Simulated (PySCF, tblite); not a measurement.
**C₄H₅BCl₂: geometry, infrared bands and NMR shifts**

Aim: predict the infrared bands and NMR shifts of C₄H₅BCl₂ (`C#C[C@@H](Cl)CBCl`).

Computed with tblite 0.8.0 and PySCF 2.14.0, with density-fitted response routines of our own, on a single molecule in the gas phase. Atoms count from 0, in the outputs and in this text.

**1. Starting geometry**

12 atoms, charge 0, multiplicity 1; geometry from: force field or distance geometry start.

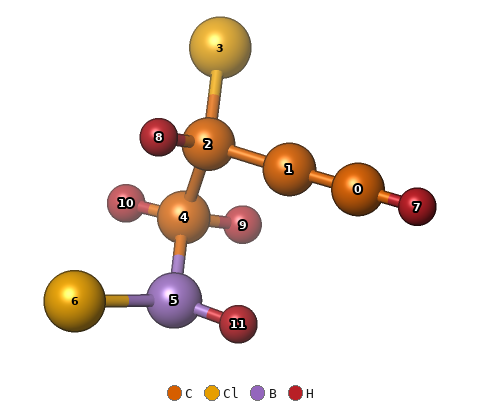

As it starts; carbon orange, chlorine amber, boron purple, hydrogen red, atoms numbered.

**2. Geometry optimisation with GFN2-xTB**

Job settings and geometry (Å):

```
{"job": {"kind": "relax", "xc": "GFN2-xTB", "basis": "xTB"}, "charge": 0, "multiplicity": 1}
C      2.067000    -1.151000     0.126600
C      1.216700    -0.282800     0.328700
C      0.224800     0.760600     0.582700
Cl     0.971500     2.377100     0.641100
C     -0.759100     0.718500    -0.586300
B     -1.382300    -0.748300    -0.561000
Cl    -2.611800    -1.013300     0.789800
H      2.798800    -1.886800    -0.063400
H     -0.302000     0.514600     1.526400
H     -0.094300     0.831200    -1.493400
H     -1.508900     1.506800    -0.536100
H     -0.619200    -1.627400    -0.781000
```

The run is started by

```sh
> OMP_NUM_THREADS=1 python probes_run.py task.json out
```

This one command runs all jobs of the session in turn.

Standard output:

```text
step      E/eV     max force
  0    -581.68702    3.362
  1    -581.65243    9.279
  2    -582.04193    1.188
  3    -582.12937    0.688
  4    -582.17533    0.573
  5    -582.19997    0.505
  6    -582.22993    0.391
  7    -582.24413    0.462
  8    -582.25994    0.484
  9    -582.27291    0.352
 10    -582.28446    0.285
 11    -582.29367    0.260
 12    -582.30168    0.283
 13    -582.30857    0.307
 14    -582.31495    0.261
 15    -582.32137    0.214
 16    -582.32795    0.248
 17    -582.33462    0.298
 18    -582.34154    0.270
 19    -582.34803    0.225
 20    -582.35346    0.219
 21    -582.35743    0.155
 22    -582.35989    0.155
 23    -582.36162    0.117
 24    -582.36303    0.115
 25    -582.36420    0.093
 26    -582.36529    0.087
 27    -582.36635    0.089
 28    -582.36723    0.065
 29    -582.36790    0.076
 30    -582.36849    0.083
 31    -582.36922    0.081
 32    -582.37021    0.089
 33    -582.37121    0.083
 34    -582.37190    0.061
 35    -582.37232    0.065
 36    -582.37272    0.058
 37    -582.37325    0.085
 38    -582.37381    0.085
 39    -582.37422    0.057
 40    -582.37443    0.033
 41    -582.37456    0.029
 42    -582.37469    0.031
 43    -582.37484    0.034
 44    -582.37498    0.033
 45    -582.37510    0.028
 46    -582.37519    0.028
 47    -582.37528    0.033
 48    -582.37539    0.034
 49    -582.37551    0.030
 50    -582.37560    0.023
 51    -582.37568    0.027
 52    -582.37578    0.032
 53    -582.37593    0.034
 54    -582.37614    0.041
 55    -582.37637    0.048
 56    -582.37657    0.049
 57    -582.37682    0.054
 58    -582.37722    0.069
 59    -582.37784    0.088
 60    -582.37861    0.087
 61    -582.37936    0.098
 62    -582.38022    0.074
 63    -582.38119    0.152
 64    -582.38358    0.178
 65    -582.38477    0.360
 66    -582.39299    0.219
 67    -582.40081    0.311
 68    -582.39946    0.487
 69    -582.40705    0.182
 70    -582.41054    0.205
 71    -582.41384    0.267
 72    -582.41786    0.254
 73    -582.42171    0.188
 74    -582.42478    0.157
 75    -582.42624    0.091
 76    -582.42757    0.086
 77    -582.42930    0.091
 78    -582.43021    0.108
 79    -582.43126    0.072
 80    -582.43185    0.083
 81    -582.43226    0.056
 82    -582.43279    0.060
 83    -582.43340    0.089
 84    -582.43425    0.089
 85    -582.43532    0.114
 86    -582.43618    0.101
 87    -582.43719    0.087
 88    -582.43804    0.080
 89    -582.43971    0.142
 90    -582.44074    0.149
 91    -582.44119    0.080
 92    -582.44125    0.051
 93    -582.44150    0.028
 94    -582.44157    0.025
 95    -582.44180    0.035
 96    -582.44193    0.047
 97    -582.44225    0.063
 98    -582.44263    0.069
 99    -582.44343    0.092
100    -582.44465    0.109
101    -582.44624    0.119
102    -582.44778    0.114
103    -582.44892    0.115
104    -582.44971    0.106
105    -582.45047    0.088
106    -582.45127    0.123
107    -582.45200    0.061
108    -582.45224    0.106
109    -582.45235    0.029
110    -582.45241    0.020
111    -582.45247    0.009
```

Along the way: (not every step is listed) (the energy doesn't fall at every step)

```
step  energy from step 0 (eV)  largest force (eV/Å)
   0                   0.0000                3.3620
   1                   0.0346                9.2792
   2                  -0.3549                1.1879
   3                  -0.4424                0.6876
   4                  -0.4883                0.5733
   5                  -0.5130                0.5054
   6                  -0.5429                0.3905
   7                  -0.5571                0.4616
   8                  -0.5729                0.4840
  17                  -0.6476                0.2983
  26                  -0.6783                0.0874
  35                  -0.6853                0.0646
  44                  -0.6880                0.0332
  53                  -0.6889                0.0337
  62                  -0.6932                0.0738
  71                  -0.7268                0.2674
  80                  -0.7448                0.0827
  89                  -0.7527                0.1416
  98                  -0.7556                0.0688
 106                  -0.7643                0.1231
 107                  -0.7650                0.0606
 108                  -0.7652                0.1065
 109                  -0.7653                0.0289
 110                  -0.7654                0.0195
 111                  -0.7654                0.0095
```

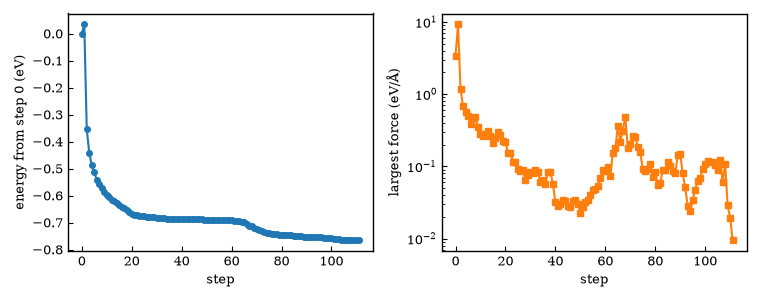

Energy and force, step by step.

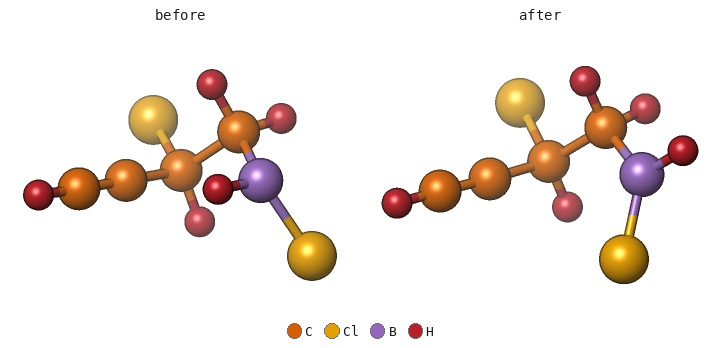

The geometry before (left) and after (right).

Close pairs (by a distance rule), those that changed most:

```
  bond  before (Å)  after (Å)  change (Å)
B5–Cl6       1.846      1.687      -0.158
C2–Cl3       1.782      1.819      +0.037
 C4–H9       1.130      1.094      -0.036
 C0–C1       1.232      1.197      -0.035
 C1–C2       1.462      1.442      -0.020
 C2–H8       1.108      1.094      -0.015
B5–H11       1.185      1.173      -0.012
 C4–B5       1.594      1.584      -0.009
```

The final coordinates are the input of the step that follows.

**3. Harmonic vibrations with GFN2-xTB**

Job settings and geometry (Å):

```
{"job": {"kind": "ir", "xc": "GFN2-xTB", "basis": "xTB"}, "charge": 0, "multiplicity": 1}
C      2.220951    -1.043958     0.467567
C      1.331224    -0.245081     0.523809
C      0.289775     0.751944     0.555444
Cl     1.075603     2.388581     0.444364
C     -0.705257     0.582276    -0.591294
B     -1.589006    -0.732389    -0.557453
Cl    -1.546135    -1.792231     0.754779
H      2.986221    -1.760516     0.439555
H     -0.215822     0.738830     1.525113
H     -0.161496     0.637445    -1.539014
H     -1.375715     1.447774    -0.597223
H     -2.309146    -0.973362    -1.451673
```

Standard output:

```text
mode    cm-1     km/mol
  1      38.0      1.07
  2      92.4      0.66
  3     113.4      0.96
  4     154.8      0.97
  5     194.3      0.86
  6     232.9      0.48
  7     420.6      2.78
  8     434.3      0.61
  9     481.2      3.14
 10     585.7      2.72
 11     637.9     17.35
 12     663.0     18.11
 13     714.7      0.51
 14     765.6      5.59
 15     794.7     65.15
 16     892.9     12.12
 17     948.1     13.22
 18    1087.5    195.12
 19    1104.3     23.71
 20    1106.9     58.71
 21    1164.5     10.32
 22    1255.1     33.18
 23    1282.6     18.04
 24    1439.9     20.16
 25    2283.5      0.65
 26    2611.6     85.98
 27    2922.8      5.12
 28    2944.4      6.21
 29    2972.3      1.67
 30    3400.3      8.30
```

The strongest bands and the atoms that carry them (share of the mass-weighted mode):

```
cm⁻¹  km/mol                                 atoms
 663    18.1                      H7 76 %, C0 10 %
 795    65.2  C4 24 %, B5 22 %, H11 19 %, H10 14 %
1088   195.1   B5 31 %, H11 23 %, H8 15 %, C4 14 %
1104    23.7   C2 29 %, H11 19 %, C4 18 %, H9 12 %
1107    58.7            H9 28 %, H8 26 %, H10 16 %
1255    33.2   H10 37 %, C2 18 %, C4 16 %, H8 15 %
1440    20.2                     H9 47 %, H10 45 %
2612    86.0                              H11 92 %
```

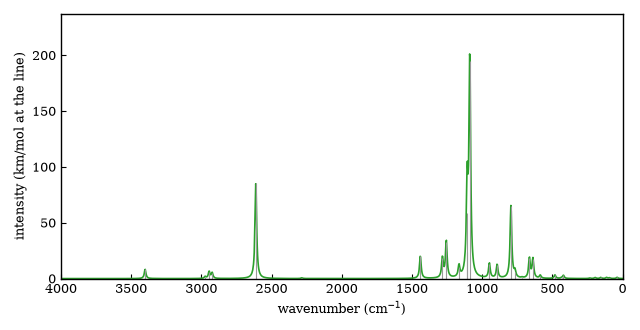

The infrared spectrum from these modes, unscaled. Lines are broadened to a width of 14 cm⁻¹ (Lorentzian).

**4. Shielding tensors: PBE0/pcSseg-1**

Same as in step 3 but for these lines:

```diff
@@ -1,2 +1,2 @@
-{"job": {"kind": "ir", "xc": "GFN2-xTB", "basis": "xTB"}, "charge": 0, "multiplicity": 1}
+{"job": {"kind": "nmr", "xc": "PBE0", "basis": "pcSseg-1"}, "charge": 0, "multiplicity": 1}
 C      2.220951    -1.043958     0.467567
```

Method: GIAO PBE0/pcSseg-1 NMR shielding, non-relativistic, gas phase.

Standard output:

```text
coarse grid: 11784 points
cycle   1  E = -1099.9663602905  dE =  8.635e-01  |g| = 4.222e-01  |ddm| = 3.282e+00
cycle   2  E = -1099.9613960980  dE =  4.964e-03  |g| = 4.659e-01  |ddm| = 1.007e+00
cycle   3  E = -1100.0082550902  dE = -4.686e-02  |g| = 1.287e-01  |ddm| = 4.911e-01
cycle   4  E = -1100.0117564661  dE = -3.501e-03  |g| = 5.559e-02  |ddm| = 1.368e-01
cycle   5  E = -1100.0124677592  dE = -7.113e-04  |g| = 1.187e-02  |ddm| = 4.053e-02
cycle   6  E = -1100.0125003080  dE = -3.255e-05  |g| = 2.674e-03  |ddm| = 1.346e-02
cycle   7  E = -1100.0125021096  dE = -1.802e-06  |g| = 8.835e-04  |ddm| = 4.159e-03
final grid: 106392 points
cycle   8  E = -1100.0517838679  dE = -3.835e-05  |g| = 6.704e-03  |ddm| = 4.182e-02
cycle   9  E = -1100.0517798098  dE =  4.058e-06  |g| = 7.462e-03  |ddm| = 1.393e-02
cycle  10  E = -1100.0517934598  dE = -1.365e-05  |g| = 1.903e-03  |ddm| = 8.632e-03
cycle  11  E = -1100.0517941660  dE = -7.062e-07  |g| = 7.370e-04  |ddm| = 2.000e-03
cycle  12  E = -1100.0517942961  dE = -1.301e-07  |g| = 1.087e-04  |ddm| = 5.534e-04
cycle  13  E = -1100.0517942989  dE = -2.741e-09  |g| = 2.432e-05  |ddm| = 1.373e-04
cycle  14  E = -1100.0517942990  dE = -1.423e-10  |g| = 6.274e-06  |ddm| = 2.557e-05
converged SCF energy = -1100.0517942990

GIAO shielding tensors (ppm)
atom      isotropic    diamagn.    paramagn.     s11        s22        s33       span
  0 C      102.388     257.243    -154.856     39.402     44.127    223.634    184.232
  1 C       98.523     263.917    -165.394     -8.392      2.260    301.701    310.093
  2 C      134.502     238.140    -103.639    105.319    129.806    168.379     63.060
  3 Cl     695.962    1145.188    -449.226    416.141    606.357   1065.388    649.246
  4 C      138.843     250.064    -111.220    111.334    136.102    169.094     57.760
  5 B       28.121     189.056    -160.935    -32.753      6.406    110.712    143.465
  6 Cl     632.378    1148.094    -515.715    295.019    502.809   1099.308    804.289
  7 H       29.545      33.830      -4.286     24.786     25.115     38.733     13.948
  8 H       26.828      27.048      -0.221     21.830     26.982     31.671      9.842
  9 H       29.122      29.201      -0.080     25.974     28.481     32.909      6.935
 10 H       29.600      29.059       0.541     25.472     28.629     34.698      9.226
 11 H       24.763      27.139      -2.376     23.940     24.311     26.039      2.099
```

Wall time 26 s (1 thread of Arm Neoverse V1, shared host); peak memory 0.73 GiB.

The references, computed at this level on geometries of the same kind, shield at (ppm): 1H TMS 31.72, 13C TMS 186.9, 11B BF3·OEt2 100.1, 35Cl HCl 950. Their shielding less the atom's gives the shift. The references are single molecules in the gas phase.

```
atoms                                    environment  σ (ppm)  δ (ppm)  δ scaled to CDCl3
   C1                                  alkyne carbon     98.5     88.4               84.4
   C0                         terminal alkyne carbon    102.4     84.5               80.6
   C2                propargylic sp3 CH bonded to Cl    134.5     52.4               49.3
   C4                            sp3 CH2 bonded to B    138.8     48.1               45.0
  H11            hydrogen on a boron bonded to C, Cl    24.76     6.95                  –
   H8  hydrogen on a propargylic sp3 CH bonded to Cl    26.83     4.89               4.71
   H9             hydrogen on an sp3 CH2 bonded to B    29.12     2.60               2.55
   H7           hydrogen on a terminal alkyne carbon    29.54     2.17               2.15
  H10             hydrogen on an sp3 CH2 bonded to B    29.60     2.12               2.10
  Cl6                           chlorine bonded to B      632      317                  –
  Cl3                           chlorine bonded to C      696      254                  –
   B5                       boron bonded to C, Cl, H     28.1     71.9                  –
```

The scaled column applies a straight-line fit of computed shieldings to shifts measured in CDCl3, with any fitted terms for Cl, Br or S neighbours (root-mean-square error 0.16 ppm for H, 1.9 ppm for C).

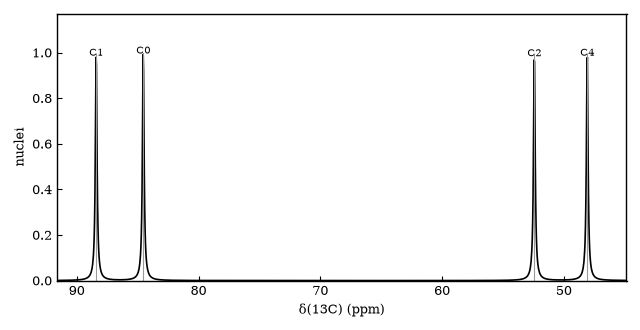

13C lines at the computed shifts, without couplings. Lines are broadened to a width of 0.16 ppm (Lorentzian).

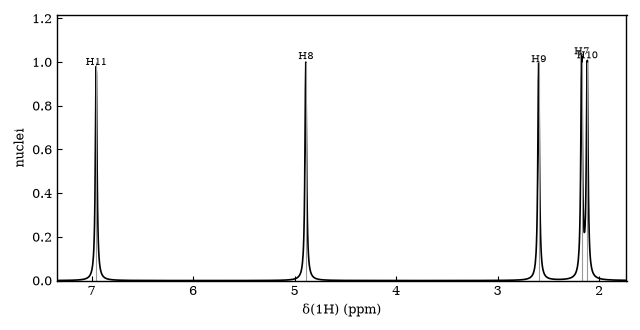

1H lines at the computed shifts, without couplings. Lines are broadened to a width of 0.02 ppm (Lorentzian).

Charges from the same density, by scheme (e):

```
atoms  Mulliken    IAO  Hirshfeld  ESP fit
   C0     -0.34  -0.22      -0.10    -0.42
   C1      0.33  -0.04      -0.05     0.08
   C2     -0.29  -0.08       0.02    -0.13
  Cl3     -0.10  -0.11      -0.07    -0.14
   C4     -0.37  -0.41      -0.15    -0.05
   B5      0.30   0.10       0.16     0.31
  Cl6     -0.16  -0.01      -0.02    -0.13
```

Hirshfeld charges:

```
atom  value (e)
  C0      -0.10
  C1      -0.05
  C2       0.02
 Cl3      -0.07
  C4      -0.15
  B5       0.16
 Cl6      -0.02
  H7       0.10
  H8       0.05
  H9       0.05
 H10       0.05
 H11      -0.05
```

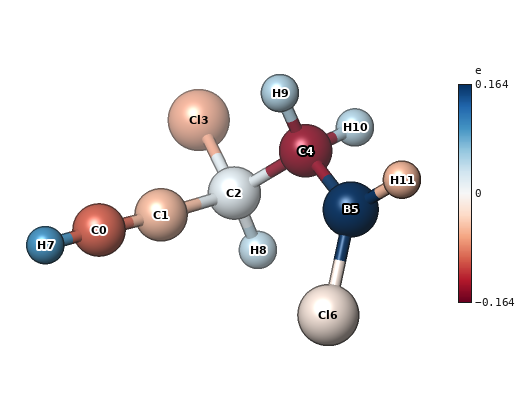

Hirshfeld charges, as colours on the atoms.

Mayer bond orders: C0–C1 2.54, C1–C2 0.93, C2–Cl3 1.05, C2–C4 1.00, C4–B5 0.99, B5–Cl6 1.23.

The fields below are evaluated on a grid from the run's orbitals.

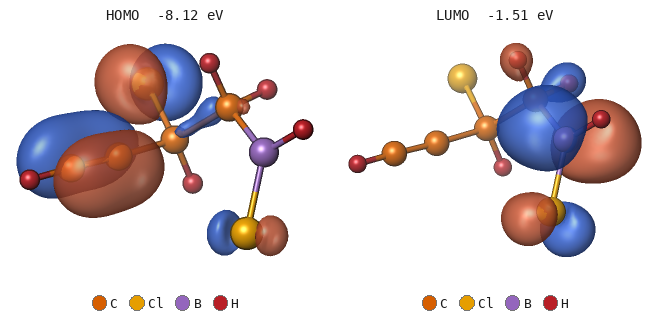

PBE0/pcSseg-1 orbitals near the gap, drawn at the value that encloses 70 % of each; the two colours are the two signs.

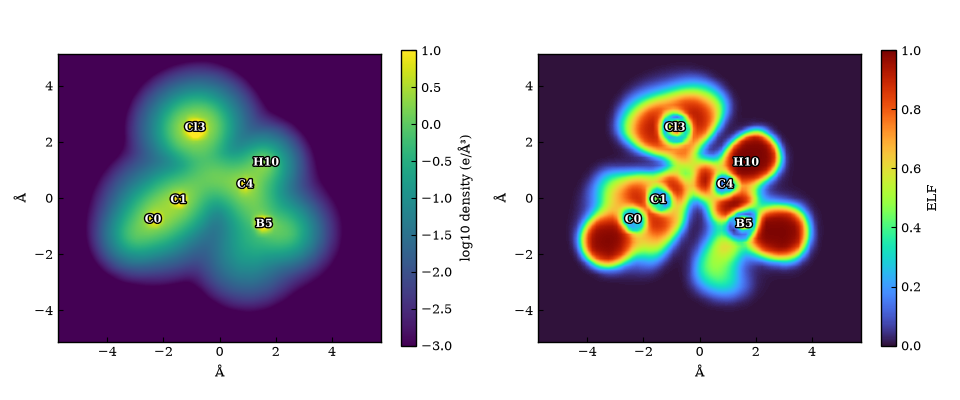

Density (left) and ELF (right) in a plane through or near 6 of the atoms.

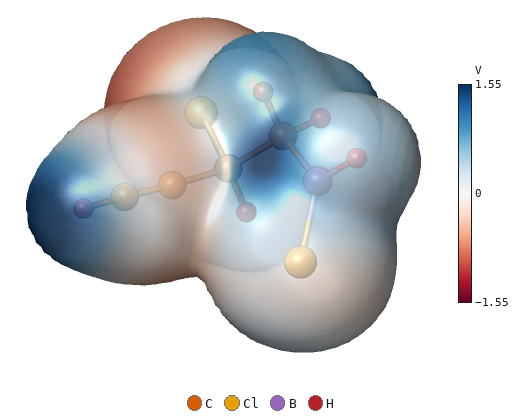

Electrostatic potential on the surface of density 0.002 e/bohr³; red is low, blue high. It runs from -0.87 V near Cl3 to 1.55 V near H7.

**5. Results**

| quantity | value |
| --- | --- |
| strongest single infrared mode (GFN2-xTB) | 1088 cm⁻¹, 195 km/mol |
| zero-point energy (GFN2-xTB) | 48.2 kcal/mol |
| 13C shifts against TMS (PBE0/pcSseg-1) | 88.4, 84.5, 52.4, 48.1 ppm |
| 1H shifts against TMS (PBE0/pcSseg-1) | 6.95, 4.89, 2.60, 2.17, 2.12 ppm |
| 35Cl shifts against HCl (PBE0/pcSseg-1) | 317, 254 ppm |
| 11B shifts against BF3·OEt2 (PBE0/pcSseg-1) | 71.9 ppm |
| surface potential, least and greatest | -0.87 V and 1.55 V |

**Reading.** The optimisation took 111 steps and gained 0.765 eV; among the close pairs (by a distance rule), B5–Cl6 changed most, from 1.846 to 1.687 Å. All 30 modes are real, so the xTB geometry is a minimum. The strongest single mode, at 1088 cm⁻¹, is carried by B5, H11, H8, C4. GFN2-xTB is a fitted tight-binding method: band positions and strengths are rough. Its intensities can rank the bands wrongly. At PBE0/pcSseg-1: Shielding is most anisotropic at Cl6 (span 804 ppm, paramagnetic term -516 ppm). At PBE0/pcSseg-1, counted by nearest atom on the grid, the HOMO lies on C0, C1 about 31 % each; Cl3 23 %, the LUMO on B5 55 %; Cl6 16 %.
